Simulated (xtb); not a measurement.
**CH7FSSi2 (SMILES FC[SiH2]S[SiH3]) at GFN0-xTB**

Aim: the energy change on altering one bond length of CH7FSSi2 at GFN0-xTB, from 2 runs. 

Program for the calculation: xtb 6.7.1.

19 further runs of the same task are left out: 19 set aside as unsound or not needed.

**1. The molecule**

The species is CH7FSSi2 (12 atoms), meant as a singlet with charge 0. SMILES: `FC[SiH2]S[SiH3]`. Geometry: relaxed at GFN2-xTB. This is one conformer, not always the lowest.

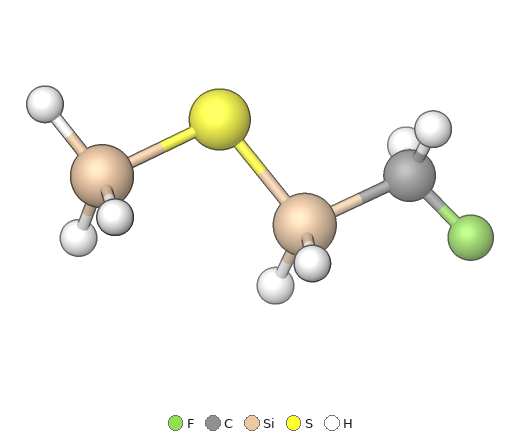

The structure, seen from a chosen angle (fluorine green, carbon grey, silicon light orange, sulfur yellow, hydrogen white).

**2. Energy and forces at GFN0-xTB**

Contents of xcontrol:

```
$chrg 0
$spin 0
$end
```

Contents of in.coord:

```
$coord angs
    -1.6083300     2.7213100     1.2849300  F
    -0.6580600     1.7446200     1.4997600  C
    -0.5353400     0.6154900    -0.0325000  Si
     0.9673600    -0.8132200     0.5043400  S
     1.0871700    -2.0792300    -1.2308300  Si
    -0.9646100     1.2030100     2.3981300  H
     0.2793000     2.2635100     1.7157100  H
    -0.1055900     1.3764700    -1.2010100  H
    -1.8034400    -0.0645300    -0.2739600  H
    -0.2231700    -2.6838300    -1.4321300  H
     2.1134800    -3.0366300    -0.8622800  H
     1.4512300    -1.2469700    -2.3701800  H
$end
```

Command:

```console
$ xtb in.coord --gfn0 --grad -I xcontrol | tee out.txt
```

The program printed:

```text
* xtb version 6.7.1
[...]
[WARNING] Please study the warnings concerning your input carefully
-1- prog_main_parseArguments: The use of '--gfn0' is discouraged, please use '--gfn 0' next time
########################################################################
[...]
          :  # basis functions                  52          :
[...]
          :  # electrons                        32          :
[...]
 Zeroth order Hamiltonian       ...        0 min,  0.001 sec ( 10.285%)
[...]
         ::                     SUMMARY                     ::
         :::::::::::::::::::::::::::::::::::::::::::::::::::::
         :: total energy             -16.882750763016 Eh    ::
         :: gradient norm              0.033270194595 Eh/a0 ::
         :: HOMO-LUMO gap              4.588194242079 eV    ::
         ::.................................................::
         :: H0 energy                -16.905978429472 Eh    ::
         :: repulsion energy           0.135527871074 Eh    ::
         :: electrostat energy        -0.096051011727 Eh    ::
         :: -> Gsolv                   0.000000000000 Eh    ::
         ::    -> Gsasa                0.000000000000 Eh    ::
         ::    -> Gshift               0.000000000000 Eh    ::
         :: dispersion energy         -0.003381857177 Eh    ::
         :: short-range corr.         -0.012867335714 Eh    ::
         :: add. restraining           0.000000000000 Eh    ::
         :: total charge               0.000000000000 e     ::
         :::::::::::::::::::::::::::::::::::::::::::::::::::::
[...]
        16        2.0000           -0.4133400             -11.2476 (HOMO)
        17                         -0.2447270              -6.6594 (LUMO)
[...]
     #   Z          covCN         q      C6AA      α(0)
     1   9 F        0.792    -0.219    11.479     3.903
     2   6 C        3.505    -0.197    28.869     8.015
     3  14 Si       3.609     0.480   138.717    21.823
     4  16 S        1.750    -0.269   149.936    20.646
     5  14 Si       3.647     0.470   138.693    21.793
     6   1 H        0.924     0.107     1.724     2.053
     7   1 H        0.924     0.107     1.724     2.054
     8   1 H        0.919    -0.089     5.201     3.567
     9   1 H        0.919    -0.089     5.201     3.567
    10   1 H        0.920    -0.104     5.695     3.732
    11   1 H        0.921    -0.093     5.329     3.610
    12   1 H        0.920    -0.104     5.703     3.735
[...]
          | TOTAL ENERGY              -16.882750763016 Eh   |
          | GRADIENT NORM               0.033270194595 Eh/α |
          | HOMO-LUMO GAP               4.588194242079 eV   |
           -------------------------------------------------
[...]
```

Standard error:

```text
normal termination of xtb
```

It took 0.086 s on 1 thread of AMD EPYC, shared host.

**3. The distorted shape at the same level**

Contents of in.coord:

```
$coord angs
    -1.5163770     2.8837720     1.0154530  F
    -0.5661070     1.9070820     1.2302830  C
    -0.4433870     0.7779520    -0.3019770  Si
     1.0593130    -0.6507580     0.2348630  S
     1.1791230    -1.9167680    -1.5003070  Si
    -0.9646100     1.2030100     2.3981300  H
     0.3712530     2.4259720     1.4462330  H
    -0.0136370     1.5389320    -1.4704870  H
    -1.7114870     0.0979320    -0.5434370  H
    -0.1312170    -2.5213680    -1.7016070  H
     2.2054330    -2.8741680    -1.1317570  H
     1.5431830    -1.0845080    -2.6396570  H
$end
```

Command:

```console
$ xtb in.coord --gfn 0 --grad --json | tee out.txt
```

The program printed:

```text
* xtb version 6.7.1
[...]
          :  # basis functions                  52          :
[...]
          :  # electrons                        32          :
[...]
 Zeroth order Hamiltonian       ...        0 min,  0.001 sec ( 10.051%)
[...]
         ::                     SUMMARY                     ::
         :::::::::::::::::::::::::::::::::::::::::::::::::::::
         :: total energy             -16.851228070725 Eh    ::
         :: gradient norm              0.095686646654 Eh/a0 ::
         :: HOMO-LUMO gap              4.611602781831 eV    ::
         ::.................................................::
         :: H0 energy                -16.856985429070 Eh    ::
         :: repulsion energy           0.118290580823 Eh    ::
         :: electrostat energy        -0.096169747292 Eh    ::
         :: -> Gsolv                   0.000000000000 Eh    ::
         ::    -> Gsasa                0.000000000000 Eh    ::
         ::    -> Gshift               0.000000000000 Eh    ::
         :: dispersion energy         -0.003531965133 Eh    ::
         :: short-range corr.         -0.012831510054 Eh    ::
         :: add. restraining           0.000000000000 Eh    ::
         :: total charge              -0.000000000000 e     ::
         :::::::::::::::::::::::::::::::::::::::::::::::::::::
[...]
        16        2.0000           -0.4144526             -11.2778 (HOMO)
        17                         -0.2449793              -6.6662 (LUMO)
[...]
     #   Z          covCN         q      C6AA      α(0)
     1   9 F        0.792    -0.214    11.434     3.895
     2   6 C        3.062    -0.192    34.718     9.633
     3  14 Si       3.609     0.484   138.568    21.812
     4  16 S        1.750    -0.267   149.824    20.639
     5  14 Si       3.647     0.470   138.700    21.794
     6   1 H        0.482     0.078     3.221     3.094
     7   1 H        0.924     0.117     1.638     2.001
     8   1 H        0.919    -0.089     5.209     3.569
     9   1 H        0.919    -0.088     5.152     3.550
    10   1 H        0.920    -0.103     5.675     3.726
    11   1 H        0.921    -0.093     5.309     3.603
    12   1 H        0.920    -0.104     5.688     3.730
[...]
          | TOTAL ENERGY              -16.851228070725 Eh   |
          | GRADIENT NORM               0.095686646654 Eh/α |
          | HOMO-LUMO GAP               4.611602781831 eV   |
           -------------------------------------------------
[...]
```

Standard error:

```text
normal termination of xtb
```

It took 0.085 s on 1 thread of AMD EPYC, shared host.

**4. Summary of results**

At GFN0-xTB:

| quantity | value |
| --- | --- |
| first shape: total energy | -16.88275 Eh |
| first shape: dipole moment | 2.08 D |
| first shape: HOMO energy | -11.25 eV |
| first shape: LUMO energy | -6.66 eV |
| first shape: HOMO–LUMO gap | 4.59 eV |
| first shape: dispersion energy | -8.88 kJ/mol |
| first shape: largest force on an atom | 0.952 eV/Å |
| first shape: mean polarisability (D4 model) | 98.5 bohr³ |
| distorted shape: total energy | -16.85123 Eh |
| distorted shape: dipole moment | 2.42 D |
| distorted shape: HOMO energy | -11.28 eV |
| distorted shape: LUMO energy | -6.67 eV |
| distorted shape: HOMO–LUMO gap | 4.61 eV |
| distorted shape: dispersion energy | -9.27 kJ/mol |
| distorted shape: largest force on an atom | 3.610 eV/Å |
| distorted shape: mean polarisability (D4 model) | 101.0 bohr³ |
| energy change with the C2–H6 bond stretched from 1.093 to 1.421 Å | 0.858 eV |

**Reading.** With the C2–H6 bond stretched from 1.093 to 1.421 Å the energy rises by 0.86 eV (82.8 kJ/mol). The first shape isn't relaxed at this level, so the change isn't measured from a minimum. The largest force (first shape) is 0.95 eV/Å: the shape isn't a stationary point for this species at this level.
